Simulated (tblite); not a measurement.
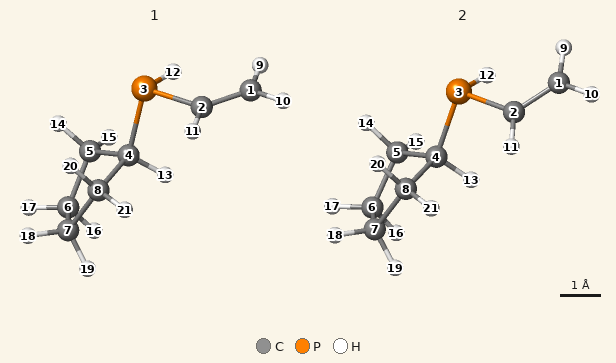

Two geometries of C7H13P, drawn at one scale. One is the start of a relaxation, the other its converged end. The picture is a ball-and-stick view, seen from a free direction.

These are results of tblite 0.8.0, GFN2-xTB geometry optimisation, gas phase, not measurements. 

### Which of the two is the end point?

Structure 1 is the relaxed one. The energy falls by 3.82 kcal/mol in 75 geometry steps. The atom that moves furthest after the best rigid fit is H9 (0.62 Å). By element the largest moves are H 0.62 Å, C 0.26 Å, P 0.23 Å. Near-neighbour distances that change, for instance: C1–C2 1.354 → 1.323 Å, C2–P3 1.842 → 1.815 Å, P3–C4 1.845 → 1.871 Å, C4–C8 1.514 → 1.530 Å. Among the angles between lasting bonds that change: P3–C2–H11 121.8° → 114.2°, C1–C2–P3 118.8° → 125.0°, C2–P3–H12 100.3° → 95.5°. Groups turn about C2–P3 by about 25°. The run took 0.43 s on 1 thread of Intel(R) Xeon(R) 6975P-C, with other jobs on the host.
